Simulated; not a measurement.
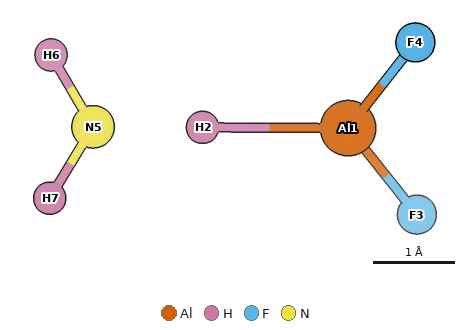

The input geometry (ball-and-stick view, seen at a tilt; atoms are numbered from 1 in the order of the input). Sticks mark near contacts. Bond lengths as drawn: Al–F 1.69 Å, Al–H 1.81 Å and H–N 1.06 Å.

## Geometry relaxation, with input and output: AlNH₃F₂ (part 1 of 2)

The run: geometry relaxation of AlNH₃F₂, multiplicity 2. Method and program: UHF/6-31G*.

The run did not end well. The input holds or restrains some coordinates. It belongs to a series of runs on one base structure; here: pulled along the bonds that form and break, towards end A.

**Output**
```
The last accepted step is kept in [file] (removed where the run ends without a failure and the disk answers)
Engine: dft, aarch64-unknown-linux-gnu
Functional definition: HF
  exchange = exact_x
  correlation = 0
698 factors; integrals over basis functions are off by at most 4.8e-4 eV
mean field evaluation 1: about -13519.4292 eV, gradient 3.2e1 eV
mean field evaluation 2: about -13519.4588 eV, gradient 3.2e1 eV
mean field evaluation 4: about -13523.7162 eV, gradient 2.4e0 eV
mean field evaluation 8: about -13523.8334 eV, gradient 3.1e-1 eV
mean field evaluation 16: about -13512.5657 eV, gradient 2.7e1 eV
mean field evaluation 32: about -13523.6222 eV, gradient 1.3e0 eV
mean field evaluation 64: about -13522.2596 eV, gradient 2.1e1 eV
mean field -13523.83666363 eV, -496.9918306026 hartree, gradient 2.1e-5 eV, S^2 0.789156; 1 other end points of the search recorded, 0 dependent functions left out
the calculation of the forces begins
reference -13523.83666363 eV, -496.9918306026 hartree; 21, 20 occupied and 49, 50 virtual orbitals, 698 factors
relax step   1: F+E_penalty+E_count = -13523.83666363 eV  Δ(F+E_penalty+E_count) = +0.000e0 eV  max|allowed force component| = 2.982e0 eV/Å  E_restraint = 13.08750000 eV  max|allowed force component, restraints' pulls added| = 3.152e1 eV/Å  Δτ_max = 0.0000 Å  (154 SCF iters, accepted)
  distance H 1 - N 4 = 1.3600 Å
  distance Al 0 - H 1 = 1.8100 Å
these checks for a lower state are left out or cut short: starts, cluster_reference, orbital_swaps, neighbouring_geometries, increment
698 factors; integrals over basis functions are off by at most 5.0e-4 eV
mean field evaluation 96: about -13524.4760 eV, gradient 2.4e-5 eV
mean field -13524.47596817 eV, -497.0153246113 hartree, gradient 2.4e-5 eV, S^2 0.759350; 2 other end points of the search recorded, 0 dependent functions left out
[... from here on the field's lines of each further geometry are left out, up to the last ...]
relax step   2: F+E_penalty+E_count = -13524.47596817 eV  Δ(F+E_penalty+E_count) = -6.393e-1 eV  max|allowed force component| = 1.977e0 eV/Å  E_restraint = 4.80773395 eV  max|allowed force component, restraints' pulls added| = 2.057e1 eV/Å  Δτ_max = 0.1949 Å  (113 SCF iters, accepted)
relax step   3: F+E_penalty+E_count = -13524.59807606 eV  Δ(F+E_penalty+E_count) = -1.221e-1 eV  max|allowed force component| = 2.362e0 eV/Å  E_restraint = 2.35740726 eV  max|allowed force component, restraints' pulls added| = 1.170e1 eV/Å  Δτ_max = 0.0974 Å  (58 SCF iters, accepted)
relax step   4: F+E_penalty+E_count = -13524.94341901 eV  Δ(F+E_penalty+E_count) = -3.453e-1 eV  max|allowed force component| = 3.171e0 eV/Å  E_restraint = 0.18272034 eV  max|allowed force component, restraints' pulls added| = 2.005e0 eV/Å  Δτ_max = 0.1483 Å  (52 SCF iters, accepted)
relax step   5: F+E_penalty+E_count = -13525.65122446 eV  Δ(F+E_penalty+E_count) = -7.078e-1 eV  max|allowed force component| = 6.808e-1 eV/Å  E_restraint = 0.01663431 eV  max|allowed force component, restraints' pulls added| = 6.808e-1 eV/Å  Δτ_max = 0.2000 Å  (62 SCF iters, accepted)
relax step   6: F+E_penalty+E_count = -13525.76238779 eV  Δ(F+E_penalty+E_count) = -1.112e-1 eV  max|allowed force component| = 9.258e-1 eV/Å  E_restraint = 0.00055643 eV  max|allowed force component, restraints' pulls added| = 7.738e-1 eV/Å  Δτ_max = 0.1777 Å  (46 SCF iters, accepted)
relax step   7: F+E_penalty+E_count = -13525.79854627 eV  Δ(F+E_penalty+E_count) = -3.616e-2 eV  max|allowed force component| = 5.097e-1 eV/Å  E_restraint = 0.00337562 eV  max|allowed force component, restraints' pulls added| = 8.924e-2 eV/Å  Δτ_max = 0.1022 Å  (43 SCF iters, accepted)
relax step   8: F+E_penalty+E_count = -13525.69679111 eV  Δ(F+E_penalty+E_count) = +1.018e-1 eV  max|allowed force component| = 2.457e0 eV/Å  E_restraint = 0.01658800 eV  max|allowed force component, restraints' pulls added| = 2.599e0 eV/Å  Δτ_max = 0.1696 Å  (49 SCF iters, rejected (line search))
relax step   9: F+E_penalty+E_count = -13525.80275996 eV  Δ(F+E_penalty+E_count) = -4.214e-3 eV  max|allowed force component| = 6.224e-1 eV/Å  E_restraint = 0.00193213 eV  max|allowed force component, restraints' pulls added| = 4.820e-1 eV/Å  Δτ_max = 0.0827 Å  (43 SCF iters, accepted)
relax step  10: F+E_penalty+E_count = -13525.81770541 eV  Δ(F+E_penalty+E_count) = -1.495e-2 eV  max|allowed force component| = 3.748e-1 eV/Å  E_restraint = 0.00199907 eV  max|allowed force component, restraints' pulls added| = 2.049e-1 eV/Å  Δτ_max = 0.1000 Å  (43 SCF iters, accepted)
relax step  11: F+E_penalty+E_count = -13525.82220078 eV  Δ(F+E_penalty+E_count) = -4.495e-3 eV  max|allowed force component| = 3.350e-1 eV/Å  E_restraint = 0.00170411 eV  max|allowed force component, restraints' pulls added| = 4.500e-2 eV/Å  Δτ_max = 0.1110 Å  (44 SCF iters, accepted)
relax step  12: F+E_penalty+E_count = -13525.82431664 eV  Δ(F+E_penalty+E_count) = -2.116e-3 eV  max|allowed force component| = 4.789e-1 eV/Å  E_restraint = 0.01667049 eV  max|allowed force component, restraints' pulls added| = 6.972e-1 eV/Å  Δτ_max = 0.1976 Å  (43 SCF iters, rejected (line search))
relax step  13: F+E_penalty+E_count = -13525.82718923 eV  Δ(F+E_penalty+E_count) = -4.988e-3 eV  max|allowed force component| = 3.674e-1 eV/Å  E_restraint = 0.00499498 eV  max|allowed force component, restraints' pulls added| = 1.845e-1 eV/Å  Δτ_max = 0.0966 Å  (43 SCF iters, accepted)
relax step  14: F+E_penalty+E_count = -13525.83290950 eV  Δ(F+E_penalty+E_count) = -5.720e-3 eV  max|allowed force component| = 3.832e-1 eV/Å  E_restraint = 0.00280058 eV  max|allowed force component, restraints' pulls added| = 1.573e-1 eV/Å  Δτ_max = 0.1000 Å  (45 SCF iters, accepted)
relax step  15: F+E_penalty+E_count = -13525.84235459 eV  Δ(F+E_penalty+E_count) = -9.445e-3 eV  max|allowed force component| = 5.113e-1 eV/Å  E_restraint = 0.00428638 eV  max|allowed force component, restraints' pulls added| = 3.461e-1 eV/Å  Δτ_max = 0.1486 Å  (41 SCF iters, accepted)
relax step  16: F+E_penalty+E_count = -13525.85256618 eV  Δ(F+E_penalty+E_count) = -1.021e-2 eV  max|allowed force component| = 7.924e-1 eV/Å  E_restraint = 0.03678246 eV  max|allowed force component, restraints' pulls added| = 1.180e0 eV/Å  Δτ_max = 0.1935 Å  (42 SCF iters, rejected (line search))
relax step  17: F+E_penalty+E_count = -13525.85345134 eV  Δ(F+E_penalty+E_count) = -1.110e-2 eV  max|allowed force component| = 5.027e-1 eV/Å  E_restraint = 0.00348470 eV  max|allowed force component, restraints' pulls added| = 3.499e-1 eV/Å  Δτ_max = 0.0784 Å  (45 SCF iters, accepted)
relax step  18: F+E_penalty+E_count = -13525.87078483 eV  Δ(F+E_penalty+E_count) = -1.733e-2 eV  max|allowed force component| = 5.406e-1 eV/Å  E_restraint = 0.00436290 eV  max|allowed force component, restraints' pulls added| = 4.967e-1 eV/Å  Δτ_max = 0.0975 Å  (43 SCF iters, accepted)
relax step  19: F+E_penalty+E_count = -13525.90630401 eV  Δ(F+E_penalty+E_count) = -3.552e-2 eV  max|allowed force component| = 6.845e-1 eV/Å  E_restraint = 0.01652189 eV  max|allowed force component, restraints' pulls added| = 9.572e-1 eV/Å  Δτ_max = 0.1488 Å  (44 SCF iters, accepted)
relax step  20: F+E_penalty+E_count = -13525.92526155 eV  Δ(F+E_penalty+E_count) = -1.896e-2 eV  max|allowed force component| = 1.392e0 eV/Å  E_restraint = 0.00988148 eV  max|allowed force component, restraints' pulls added| = 1.127e0 eV/Å  Δτ_max = 0.1947 Å  (45 SCF iters, accepted)
relax step  21: F+E_penalty+E_count = -13526.08350659 eV  Δ(F+E_penalty+E_count) = -1.582e-1 eV  max|allowed force component| = 1.474e0 eV/Å  E_restraint = 0.02000421 eV  max|allowed force component, restraints' pulls added| = 1.121e0 eV/Å  Δτ_max = 0.1948 Å  (40 SCF iters, accepted)
relax step  22: F+E_penalty+E_count = -13526.28807514 eV  Δ(F+E_penalty+E_count) = -2.046e-1 eV  max|allowed force component| = 8.313e-1 eV/Å  E_restraint = 0.00761858 eV  max|allowed force component, restraints' pulls added| = 9.116e-1 eV/Å  Δτ_max = 0.1292 Å  (42 SCF iters, accepted)
relax step  23: F+E_penalty+E_count = -13526.64137256 eV  Δ(F+E_penalty+E_count) = -3.533e-1 eV  max|allowed force component| = 8.420e-1 eV/Å  E_restraint = 0.05408082 eV  max|allowed force component, restraints' pulls added| = 1.705e0 eV/Å  Δτ_max = 0.1951 Å  (39 SCF iters, accepted)
the calculation of the forces begins
reference -13526.82769917 eV, -497.1017491312 hartree; 21, 20 occupied and 49, 50 virtual orbitals, 698 factors
relax step  24: F+E_penalty+E_count = -13526.82769917 eV  Δ(F+E_penalty+E_count) = -1.863e-1 eV  max|allowed force component| = 1.463e0 eV/Å  E_restraint = 0.01261809 eV  max|allowed force component, restraints' pulls added| = 1.310e0 eV/Å  Δτ_max = 0.1936 Å  (40 SCF iters, accepted)
  distance H 1 - N 4 = 2.2697 Å
  distance Al 0 - H 1 = 1.5873 Å
these checks for a lower state are left out or cut short: starts, cluster_reference, orbital_swaps, neighbouring_geometries, increment
698 factors; integrals over basis functions are off by at most 6.3e-4 eV
mean field -13526.90227852 eV, -497.1044898718 hartree, gradient 2.2e-5 eV, S^2 0.760531; 0 other end points of the search recorded, 0 dependent functions left out
the calculation of the forces begins
reference -13526.90227852 eV, -497.1044898718 hartree; 21, 20 occupied and 49, 50 virtual orbitals, 698 factors
relax step  25: F+E_penalty+E_count = -13526.90227852 eV  Δ(F+E_penalty+E_count) = -7.458e-2 eV  max|allowed force component| = 7.673e-1 eV/Å  E_restraint = 0.01200715 eV  max|allowed force component, restraints' pulls added| = 4.434e-1 eV/Å  Δτ_max = 0.1096 Å  (39 SCF iters, accepted)
  distance H 1 - N 4 = 2.2874 Å
  distance Al 0 - H 1 = 1.5672 Å
```

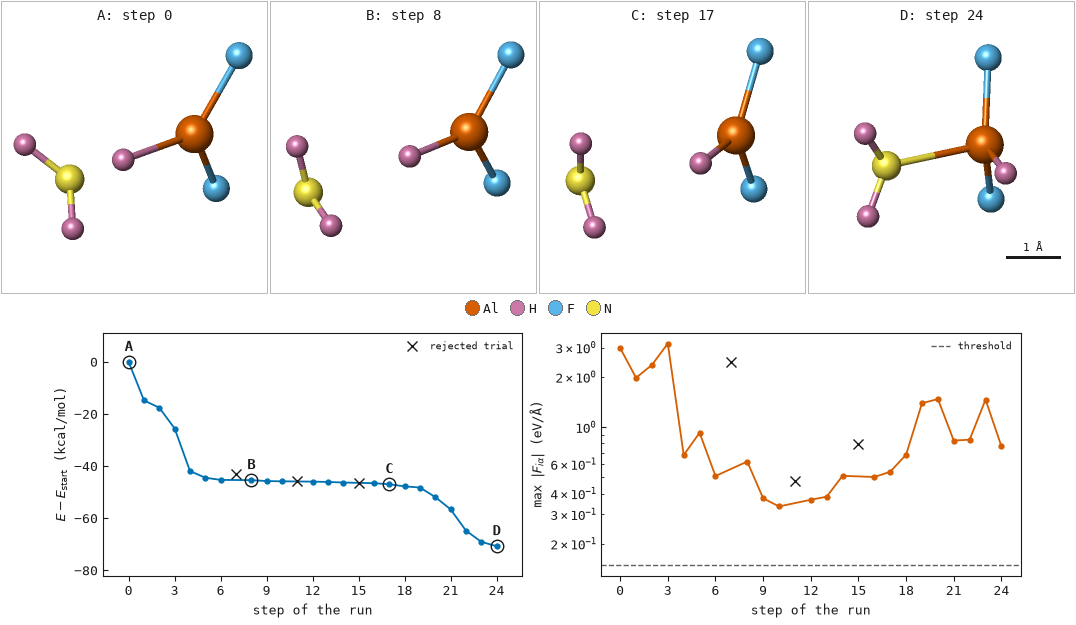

Frames of the restrained relaxation (ball-and-stick view, seen at a tilt) above the curves, on which the letters mark them (the first geometry is step 0 here and step 1 in the log).

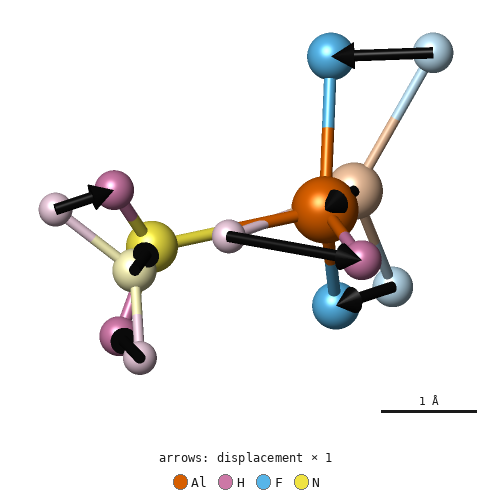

Start (faint) and end (solid) with the displacements as black arrows, at true length (ball-and-stick view, seen at a tilt). The two geometries are laid on each other by the best rigid fit. The relaxation stopped without meeting its thresholds, so the last structure isn't shown to be converged. The energy falls by 70.7 kcal/mol in 24 geometry steps. The largest force component goes from 3 to 0.77 eV/Å. The line search rejected the trial steps at points 7, 11, 15 (counted from 0) and went back. The atom that moves furthest after the best rigid fit is H2 (1.63 Å). Largest moves by element: H 1.63 Å, F 1.08 Å, N 0.71 Å, Al 0.63 Å. Among the contacts that change: Al1–N5 3.170 → 2.045 Å, Al1–H2 1.810 → 1.567 Å, N5–H6 1.060 → 1.007 Å, Al1–F3 1.690 → 1.644 Å. New bonds form: Al1–N5 (3.17 → 2.05 Å). Among the angles that change: H6–N5–H7 120.0° → 109.9°, F3–Al1–F4 120.0° → 117.0°. (Atoms are counted from 1 in the order of the input.)

```
Unfinished report: {"positions_ang":[[-0.04828921733713374,0.14998788283834055,0.5935857090480519],[-0.4318839799097116,1.493297011780873,1.3038662375111543],[1.4654041479634698,-0.028507915110970755,-0.022468850751619994],[-1.2325804729572796,-0.7870078624401807,-0.055371988357933236],[0.09658250976524872,-0.3329203470971332,2.5757436012881163],[-0.7178013027009221,-0.472561844238485,3.1511199360911117],[0.8685683151763289,-0.02228692573244397,3.143525355171119]],"unchecked":["starts","cluster_reference","orbital_swaps","neighbouring_geometries","increment"],"mean_field":{"relativity":"none","state":{"energy":{"ev":-13526.902278517255,"hartree":-497.1044898718322},"converged":true,"gradient_ev":0.000021804510176985324,"stability":{"kind":"minimum","curvature_ev":6.820716744639652},"curvature_floor_ev":0.00030000000000000003,"spin_squared":0.7605311404553916},"others":[],"fillings":{"estimated":0,"unestimated":0,"tried":0,"untried":0,"excluded_magnetic_sites":0},"n_dropped_functions":0,"n_trapped_functions":0,"passes":{"evaluations":4,"products":35},"factors":{"origin":"Cholesky decomposition","count":698,"bound_ev":0.0006346099138776111},"gradient_stop_ev":0.00009,"reference_kind":"stationary","symmetry":{"irreps":["A"],"axes":[[0.9997430353423631,0.021111860420879154,0.008255460859816748],[-0.02086169741274968,0.9993530128203023,-0.0292975314325895],[-0.0088686450767591,0.02911778007599502,0.9995366436594251]],"occupied":[{"A":21},{"A":20}]},"held":{"pivots":698,"left_out":0,"joined":0},"density_repulsion":{"missed_ev":0.000028553979790302527,"excess_ev":4.174194520038453e-8,"most_excess_ev":0.0001107,"are_drawn_again":false,"n_first_factors":698,"energy_change_ev":0.0,"n_dropped_ends":0}},"factors":{"origin":"Cholesky decomposition","count":698,"bound_ev":0.0006346099138776111},"n_frozen":0,"n_occupied":[21,20],"n_virtual":[49,50],"reference":{"ev":-13526.902278517255,"hartree":-497.1044898718322},"total":{"ev":-13526.902278517255,"hartree":-497.1044898718322},"forces_ev_per_angstrom":[[0.06580597753494523,-0.10376875758489446,0.3454844163910185],[-0.22753969559877663,0.7673089600280812,-0.3725231342700231],[0.02131222162421439,-0.037102308197188606,-0.04027868049505219],[0.003987888601359262,-0.04789586190883678,-0.007955827617154295],[0.15996920078808882,-0.6131114797778952,0.06994798330921963],[-0.039572507447538124,0.011138424242687935,0.016976043140371096],[0.016036914494880077,0.023431023198486216,-0.011650800457322814]],"charge_distribution":{"dipole_moment_e_ang":[0.0022287974044558406,-0.018186792051254723,1.1559835190039638],"mulliken_charges_e":[1.2667227285910378,-0.23683104782954256,-0.589706093465379,-0.5888698343579044,-0.675880564786909,0.41184460366193143,0.4127202081867475],"lowdin_charges_e":[0.07628764563299484,-0.13136182110961947,-0.16124417604815733,-0.16048618612146193,-0.14536273201964,0.26067211884474006,0.2614951508211396]},"orbitals_path":"[file]","n_threads":1,"memory_gib":1.7045454550534487,"seconds":{"hamiltonian":1.007450629,"orbitals":0.0,"second_order":0.0,"solver_start":0.0,"cycles":0.0,"cycle":0.0,"perturbative":0.0,"full_ci_increment":0.0,"forces":0.0}}
this run last wrote the structure of step 25 to [file]
Error: geometry relaxation did not converge after 25 steps: max|allowed force component| = 7.67e-1 eV/Å without the restraints, 4.43e-1 eV/Å with the forces of `relax.restrain` added, the figure compared with `relax.f_tol` (threshold 1.5e-1). Raise `relax.max_steps` over both its present limit and 25, loosen `relax.f_tol`, or start from a geometry closer to equilibrium; or lower a very stiff `relax.restrain[].k`, which can take fewer steps but ends farther from `at`. Where this run's directory can be resumed (`checkpoint.write`), a resume goes on for up to `relax.max_steps` more
```

Timing: the run behind this (7 atoms in its input) lasted 32 s of wall time on one thread of Arm Neoverse V1. Launch command: `dft run input.yaml --threads 1 --pin off --max-ram 2048MiB --backend cpu --events-out ev --progress --plain --runs-dir out`. The host was shared with other jobs. The program was a development build.
